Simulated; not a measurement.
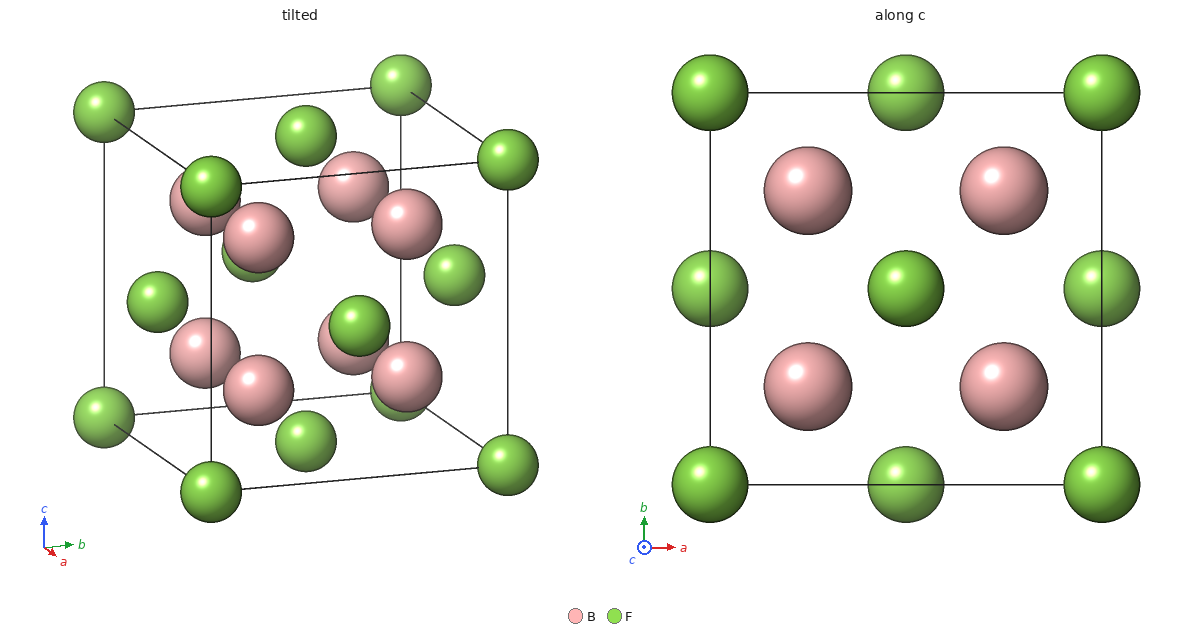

The image is a spheres-only drawing of a crystal, viewed slightly off an axis and along the c axis. The parallelepiped is the conventional unit cell. Cell: a = 5.31 Å, b = 5.31 Å, c = 5.31 Å, α = 90.00°, β = 90.00°, γ = 90.00°.

Origin of the cell: a random cell made by a generator, so it need not be a real form of the compound. Earlier steps of the study, as a rule a relaxation of our own, may have changed the cell and positions, so they can lie some per cent off the listed ones. It went into a calculation with the program.

Summary of the structure:

Answer. The material is B2F. Space group: Fm-3m (No. 225). Lattice: face-centred cubic. In terms of structure types, this is antifluorite. The cell has 12 atoms, namely 8 B, 4 F.

Level of theory and settings: DFT PBE, scalar-relativistic, plane waves, PAW, wavefunction cutoff 420 eV, k-points about 0.13 Å⁻¹ apart, Gaussian smearing of 0.1 eV, no spin polarisation.

Metal or not?

Answer. A metal: bands cross the Fermi level.

What charge does Bader's analysis assign to each element?

Answer. B +0.34 e; F -0.68 e.

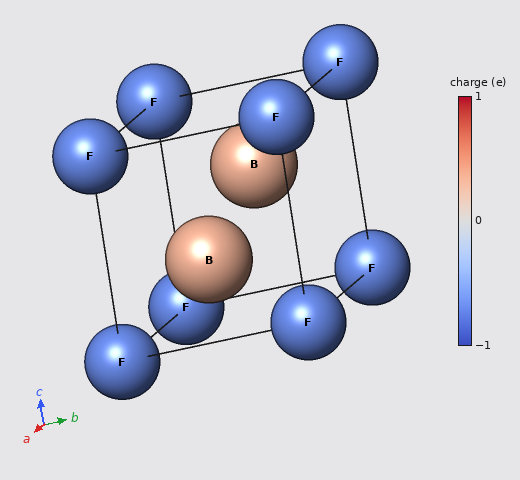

The atoms coloured by those charges. The run's cell of 3 atoms is drawn, so axes and origin can differ from the first picture.

Are forces and stress small enough to call this relaxed?

Answer. Yes. All forces vanish to within 0.01 eV/Å. The pressure is 0.0 GPa, close to zero.

Run time: the PBE single point behind this (3 atoms in its input) took 16 s on one thread of AMD EPYC 7R13 (Zen 3), with a peak memory of 0.42 GiB. The command was `dft run input.yaml --threads 1 --pin off --max-ram 2560MiB --backend cpu --events-out ev --progress --plain --runs-dir out`. The host was shared with other jobs. The program was a development build.
